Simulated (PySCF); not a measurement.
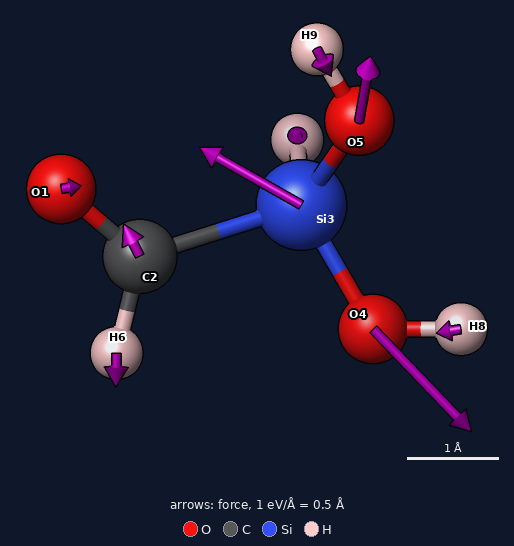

Starting geometry of CH₄O₃Si with the computed forces as purple arrows. Style: ball-and-stick. Shown at a tilt.

The start comes from GFN2-xTB. Its atoms were then displaced at random by about 0.01 Å.

Computed with PySCF 2.14.0, density-fitted response routines, PBE0-D3(BJ)/def2-SVP geometry optimisation, gas phase. 

What follows when this structure is relaxed?

Answer. It isn't relaxed: the largest force vector, on an O atom, is 3.18 eV/Å. The final displacements have little in common with the starting forces (cosine between the two patterns 0.05). Over 25 geometry steps the energy falls by 0.293 eV. The largest move after the best rigid fit is that of an O atom, 0.77 Å. Largest moves by element: O 0.77 Å, H 0.61 Å, C 0.10 Å, Si 0.10 Å. Near-neighbour distances that change, for instance: O–Si 1.579 → 1.656 Å, O–Si 1.614 → 1.650 Å, C–H 1.104 → 1.123 Å, H–Si 1.469 → 1.487 Å. Among the angles between lasting bonds that change: Si–O–H 121.6° → 109.8°, C–Si–O 111.2° → 101.8°, O–C–Si 124.2° → 116.1°. Among other motions, groups turn about O–Si by about 65°, C–Si by about 50°, O–Si by about 25°. Cost: 76 s on 1 thread of Arm Neoverse V1, on a shared host.
